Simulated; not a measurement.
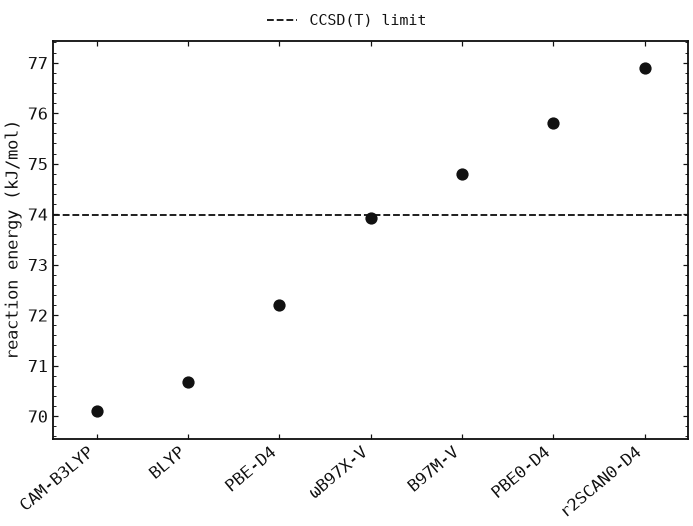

Electronic reaction energy of CH₆AlClSi ([SiH3][CH2][AlH][Cl]) + NH₃ (N) → CH₈AlNSi ([NH2][AlH][CH2][SiH3]) + HCl (Cl) (SMILES in brackets) at several levels (functionals in def2-TZVPP unless a basis is named), isolated molecules at PBE0-D4 triple-zeta geometries, minima by their frequencies, no zero-point or thermal terms. The line is frozen-core CCSD(T) at the basis limit (MP2 extrapolated from triple and quadruple zeta, plus CCSD(T) less MP2 in a smaller set). No dispersion term is added to CAM-B3LYP and BLYP.

What range do the values span, the line included?

Answer. From 70.1 kJ/mol (CAM-B3LYP) to 76.9 kJ/mol (r2SCAN0-D4).

What do zero-point energy and temperature add?

Answer. Zero-point change −8.9 kJ/mol; at 298.15 K and 1 bar the CCSD(T) limit plus thermal terms gives an enthalpy of reaction of 65.0 and a free energy of 67.4 kJ/mol (harmonic PBE0-D4 modes, ideal gas).

Caveats: one conformer of each flexible molecule.
